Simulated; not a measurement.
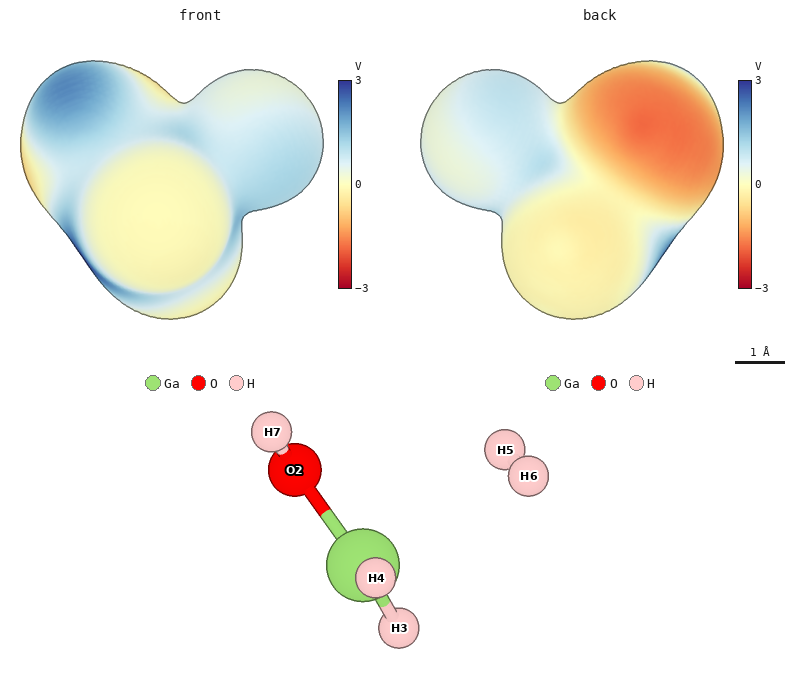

The picture shows: GaH3O···H2. The electrostatic potential painted on the density surface at 0.002 e/bohr³, seen from the front and from behind; the colour scale runs from red (negative) to blue (positive). The bare structure is drawn below in the same view.

The reactant side of a reaction path; geometry: PBE0-D4/def2-TZVP.

Theory: RKS PBE0-D4/def2-TZVPP.

```yaml
atoms:
  - { symbol: Ga, position_ang: [-0.6442, -0.5108, 0.2039] }
  - { symbol: O, position_ang: [-1.1234, 1.0843, -0.4550] }
  - { symbol: H, position_ang: [-0.7231, -1.6690, -0.8320] }
  - { symbol: H, position_ang: [-0.2648, -0.5881, 1.7206] }
  - { symbol: H, position_ang: [1.7920, 0.1589, -0.6897] }
  - { symbol: H, position_ang: [2.0573, -0.2706, -0.1357] }
  - { symbol: H, position_ang: [-1.0937, 1.7953, 0.1879] }
```

Question: Where is the surface potential most negative and most positive?

Answer: The most negative region (about −1.8 V) lies over O2, the most positive (about +2.7 V) over Ga1. O2 is a likely acceptor of a hydrogen bond.

Timing: the PBE0-D4/def2-TZVPP run behind this (7 atoms in its input) took 2.9 s (wall time) on 2 threads (processor not recorded). The command was `dft run in.yaml --threads 2 --pin off --events-out ev --progress --plain --max-ram 4352MiB`. The program was a development build.
